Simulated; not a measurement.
**Run report: CH$_{4}$AlNS, single-point calculation**

CH$_{4}$AlNS, SMILES C1[NH][AlH][S]1, computed with r2SCAN0/6-31G*, RKS.

A bond length was changed on purpose from its optimised value.

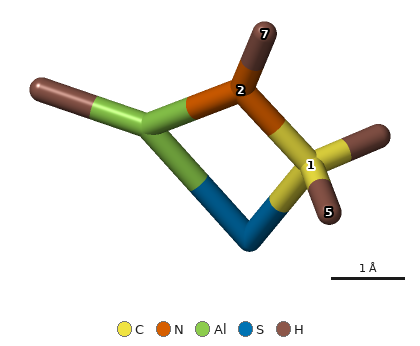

Fig. 1: The structure (stick view, seen at a tilt; atoms are numbered from 1 in the order of the input). Sticks mark near contacts. Bond lengths as drawn: Al–H 1.57 Å, Al–N 1.76 Å, Al–S 2.17 Å, C–H 1.09 Å, C–N 1.45 Å, C–S 1.85 Å and H–N 1.16 Å.

Summary

- outcome: converged
- total energy: −735.744686 hartree
- basis functions: 72
- SCF solution under orbital rotations: stable
- HOMO: −6.91 eV
- LUMO: −0.17 eV
- hardware: 1 thread of Arm Neoverse V2, 24 GiB of memory available, shared host
- wall time: 15 s
- peak memory: 0.29 GiB

The input
```yaml
crystal:
  periodic: [false, false, false]
  atoms:
    - {symbol: C, position_ang: [-0.494553, 0.727935, -0.442341]}
    - {symbol: N, position_ang: [0.618647, 0.154035, 0.292859]}
    - {symbol: Al, position_ang: [0.051447, -1.516765, 0.336559]}
    - {symbol: S, position_ang: [-1.633753, -0.697965, -0.765641]}
    - {symbol: H, position_ang: [-0.205653, 1.150835, -1.409641]}
    - {symbol: H, position_ang: [-1.051753, 1.478435, 0.127259]}
    - {symbol: H, position_ang: [1.466300, 0.874500, 0.606000]}
    - {symbol: H, position_ang: [0.567647, -2.885865, 0.913159]}
basis:
  gaussian:
    orbitals: 6-31G_st_-spherical.json
hamiltonian:
  xc: {name: r2SCAN0}
accuracy: high
output: {orbitals: {seedname: orbitals}}
```

Run as:
```bash
dft run run.yaml --threads 1 --pin off --max-ram 2610MiB --events-out events.jsonl --progress --plain --runs-dir runs
```

Output
```
Functional definition: r2SCAN0
  name "r2SCAN0"
  parameter a = 0.25
  parameter k0 = 0.174
  parameter k1 = 0.065
  parameter a1 = 4.9479
  exchange = (1 - a)*r2scan_x(k0 = k0, k1 = k1, a1 = a1) + a*exact_x
  correlation = r2scan_c
1667 factors; integrals over basis functions are off by at most 3.6e-9 eV
mean field evaluation 1: about -20015.4240 eV, gradient 4.7e1 eV
mean field evaluation 2: about -20003.3899 eV, gradient 8.2e1 eV
mean field evaluation 4: about -20020.3859 eV, gradient 3.3e0 eV
mean field evaluation 8: about -20020.6326 eV, gradient 2.7e-1 eV
mean field evaluation 16: about -20020.6328 eV, gradient 4.0e-5 eV
mean field -20020.63282577 eV, -735.7446858748 hartree, gradient 5.6e-9 eV, S^2 0.000000; 0 other end points of the search recorded, 0 dependent functions left out
reference -20020.63282646 eV, -735.7446859000 hartree; 23, 23 occupied and 49, 49 virtual orbitals, 1667 factors
Total energy: -20020.63282646 eV, -735.7446859000 hartree
```

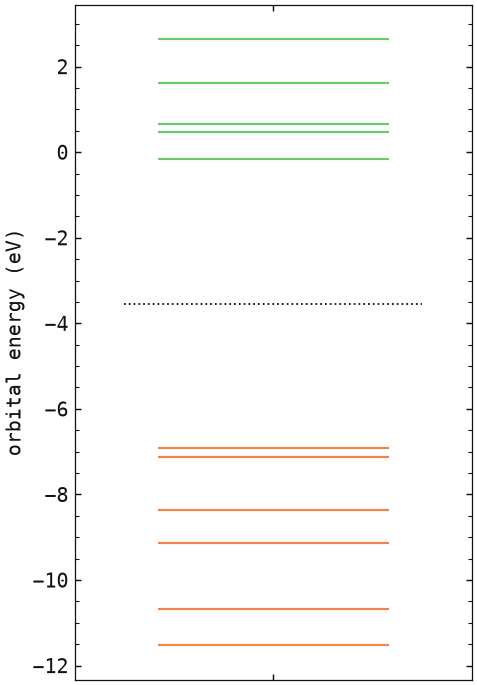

Fig. 2: Orbital energies near the frontier; the dotted line parts filled from empty levels, and levels within 0.02 eV of each other stand side by side. Highest filled −6.91 eV, lowest empty −0.17 eV, 6.74 eV apart.
